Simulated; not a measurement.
## Single-point calculation, with input and output: RbH

System: RbH (2 atoms in the cell).
Method: DFT, PBE, plane waves, PAW, no spin polarisation.

The structure was made by a generator, so it may or may not be a known phase. Figures and captions count atoms from 1; the log counts them from 0 in places.

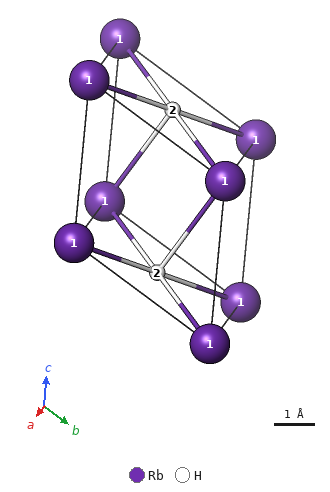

**Figure 1.** The structure as given in the input (ball-and-stick view of the cell of the calculation, seen slightly off an axis; atoms are numbered from 1 in the order of the input). Near neighbours in the crystal (not all of them lie inside the picture): Rb has 6 H at 3.02 to 3.03 Å; H has 6 Rb at 3.02 to 3.03 Å.

### Input
```yaml
crystal:
  lattice:
    - [-2.1392078011, 2.1392078011, 3.0255439154]
    - [2.1392078011, -2.1392078011, 3.0255439154]
    - [2.1392078011, 2.1392078011, -3.0255439154]
  atoms:
    - { symbol: Rb, position: [0.0001964899, 0.0001964899, 0.0] }
    - { symbol: H, position: [0.4998035101, 0.4998035101, 0.0] }
basis:
  ecutwfc: 420
  xc_grid: 2
kpoints:
  mp_grid: { grid: [8, 8, 8] }
hamiltonian:
  xc: pbe
scf:
  occupations: { method: gaussian, width: 0.02 }
output:
  forces: true
  eigenvalues: true
  stress: true
```

Launched with:
```bash
dft run input.yaml --threads 1 --pin off --max-ram 2048MiB --backend cpu --events-out ev --progress --plain --runs-dir out
```

### Output
```
Engine: dft, aarch64-unknown-linux-gnu
Pseudopotentials: kind: paw
Pseudopotential: Rb, paw, valence charge 9, recommended cutoff 420 eV (normal), Rb.paw
Pseudopotential: H, paw, valence charge 1, recommended cutoff 420 eV (normal), H.paw
Functional definition: PBE
  parameter kappa = 0.804
  parameter beta = 0.06672455060314922
  exchange = pbe_x(kappa = kappa, mu = beta*pi^2/3)
  correlation = pbe_c(beta = beta)
Crystal: 2 atoms, lattice volume = 55.382 Å³
Basis set: ecut = 420 eV, 1067 PW (Γ), exchange–correlation on 60×60×60 points (8 copies of the dense FFT grid, shifted against one another)
Bands: 9, of which v1, the nominal top of the filled ones, is band 5 counted from 1 (4 counted from 0)
Symmetry: 8 space group operations
Space group: I4mm (ITA 107), of the structure as read, at distance tolerance 3.8e-5 Å
k-points: 59 of 512 (time reversal used)
Non-local potential: Rb, projectors of the file, l = 0: 3, l = 1: 2, l = 2: 2
Non-local potential: H, projectors of the file, l = 0: 2, l = 1: 1
PAW form: soft (Blöchl's): semilocal exchange-correlation on the pseudo side does not see the compensation charge
PAW one-centre angular grid: Rb, 110 points (default); XC on 64 Gauss nodes
PAW one-centre angular grid: H, 110 points (default); XC on 64 Gauss nodes
Initial density: superposition of atomic densities (neutral atoms: chi_scale 0, normalization atom), corrected by the library's trained network
Initial wavefunctions: pseudopotential atomic-orbital guess
Functional: x = pbe(κ = 0.804, μ = 0.2195149727645171), c = pbe(β = 0.06672455060314922)
SCF iter   1: F=—  HF=-3283.541620 eV  |F-HF|=—  |Δ(HF+E_count)|=         —  Δρ=2.34e-4  dr2=3.12e-5  ethr=1.77e-3  ⟨swp⟩=7.4  Hψ=4531  notcnv=0
preconditioner: auto → none  [insulator: Δε(μ)=2.926 eV  Ē_g=14.052 eV  σ=0.020 eV  W_gap=1.00  n_scr=8 (ndim 8)  ℏωp=14.1 eV  f_vac=0.027  D(μ)=0.00/eV (n_scr^D=0)  ε∞_Penn≈2.0]
SCF iter   2: F=—  HF=-3283.541966 eV  |F-HF|=—  |Δ(HF+E_count)|=   3.46e-4  Δρ=8.09e-5  dr2=1.73e-6  ethr=3.12e-7  ⟨swp⟩=3.3  Hψ=1738  notcnv=0
SCF iter   3: F=—  HF=-3283.541996 eV  |F-HF|=—  |Δ(HF+E_count)|=   3.04e-5  Δρ=3.37e-5  dr2=2.18e-7  ethr=1.73e-8  ⟨swp⟩=2.0  Hψ=768  notcnv=0
iter 4 did not close the SCF: its close was put off for the readings that it lacked (scf_convergence_deferred on its scf_iter line)
SCF iter   4: F=-3283.542002 eV  HF=-3283.542002 eV  |F-HF|=1.26e-7  |Δ(HF+E_count)|=   5.45e-6  Δρ=7.21e-6  dr2=9.99e-9  ethr=2.18e-9  ⟨swp⟩=2.0  Hψ=768  notcnv=0
iter 5 did not close the SCF: its close was put off for the readings that it lacked (scf_convergence_deferred on its scf_iter line)
SCF iter   5: F=-3283.542002 eV  HF=-3283.542002 eV  |F-HF|=1.59e-9  |Δ(HF+E_count)|=   1.33e-7  Δρ=1.93e-6  dr2=6.99e-10  ethr=9.99e-11  ⟨swp⟩=2.0  Hψ=767  notcnv=0
SCF iter   6: F=-3283.542002 eV  HF=-3283.542002 eV  |F-HF|=9.78e-11  |Δ(HF+E_count)|=   1.73e-9  Δρ=5.65e-7  dr2=6.71e-11  ethr=6.99e-12  ⟨swp⟩=1.9  Hψ=1588  notcnv=0
SCF 1 converged in 6 iterations: F = -3283.542002 eV  dr2 = 6.71e-11
  greatest PAW one-centre occupation: 0.973 electrons in one spin orbital (limit 2), on the Rb atom at site 0 (counted from 0), in its partial waves of l = 0
```

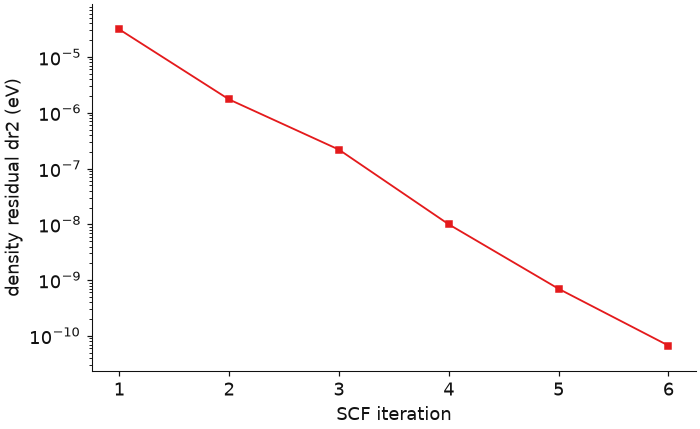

**Figure 2.** Convergence of the self-consistent field: density residual dr2 against the SCF iteration. The residual falls at every step.

```
SCF converged after 6 iterations
Free energy (F): -3283.542002 eV
Harris-Foulkes:  -3283.542002 eV  (|F-HF|=9.78e-11)
Internal energy: -3283.542002 eV  (E = F + TS)
E sigma→0 (E₀):  -3283.542002 eV
Fermi energy:    3.555296 eV
--- Per-component energies (eV) ---
  E_band       = -93.787967
  E_kinetic    = 205.538995
  E_local      = -581.870555  (includes V_loc(G=0)·N_el)
  E_nonlocal   = 174.489725
  E_hartree    = 147.070710
  E_xc         = -139.670515
  E_vxc        = -148.614734  (∫ρ·V_xc dr)
  E_paw        = -2618.404265  (= ΣΔE_a)
  E_vpaw       = -37.471732  (= ΣTr[D̂ρ^β])
  E_aug_tail   = -0.001090  (compensation charges beyond the density's cutoff)
  E_ewald      = -470.695006
  E_smearing   = -0.000000  (= −TS)
  E_closure    = -0.000000  (closes the sum)
  Σ components = -3283.542002   (vs F -3283.542002, Δ=0.00e0)
--- Forces (eV/Å), atoms counted from 1 ---
  atom   1  Rb    -0.00000000    -0.00000000    -0.00134823
  atom   2  H     -0.00000000     0.00000000     0.00134859
  max |Σ_I F_I| component: 3.63e-7 eV/Å
--- Stress (GPa, compression-positive) ---
        0.000283       0.000000       0.000000
        0.000000       0.000283       0.000000
        0.000000      -0.000000      -0.001204
  P = ⅓ Tr σ = -0.0002 GPa (-0.002 kbar)
--- Band table (eV; the first three rows and the last of 59) ---
  k-point 0: bands = ["-24.0550", "-7.9552", "-7.9552", "-7.9552", "0.2779", "8.7807", "8.9429", "8.9433", "8.9433"]
  k-point 1: bands = ["-24.0479", "-8.0300", "-7.9785", "-7.9784", "0.5536", "8.1385", "8.3929", "9.0735", "9.0738"]
  k-point 2: bands = ["-24.0308", "-8.1886", "-8.0340", "-8.0340", "1.1072", "7.0894", "7.5145", "9.5166", "9.5167"]
  k-point 58: bands = ["-24.0067", "-8.3691", "-8.1114", "-8.1114", "1.3874", "6.6831", "7.5178", "11.0337", "11.0337"]
```

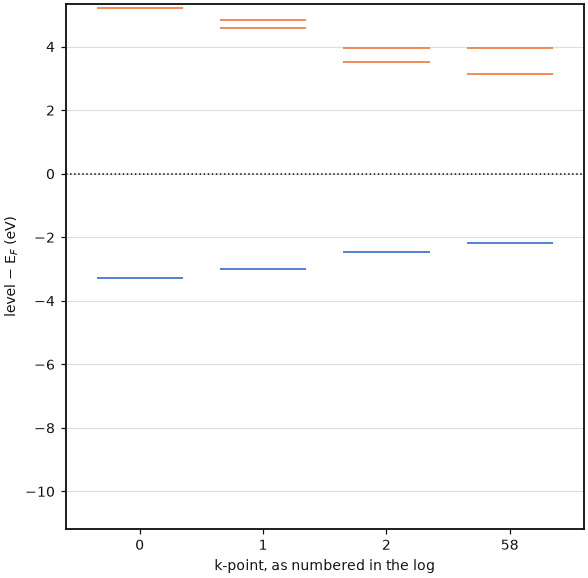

**Figure 3.** Kohn–Sham levels near the Fermi level (dotted) at the few k-points that the log prints; levels within 0.02 eV of each other stand side by side. Among these points the highest filled and lowest empty levels are 5.30 eV apart; the gap on the full mesh, 2.92 eV, has an edge at a point that isn't printed.

### Summary

| quantity | value |
| --- | --- |
| outcome | converged |
| space group (tolerance 0.01 Å) | Fm-3m (225) |
| electrons treated | 10 |
| free energy | −3283.5420 eV |
| Fermi energy | 3.555 eV |
| gap on the k-point mesh | 2.92 eV |
| pressure | 0.00 GPa |
| largest force (length of the vector) | 0.001 eV/Å |
| hardware | 1 thread of Arm Neoverse V1, 24 GiB of memory available, shared host |
| wall time | 2.6 s |
| peak memory | 0.31 GiB |

Settings chosen away from the usual ones: basis.xc_grid set to 2.
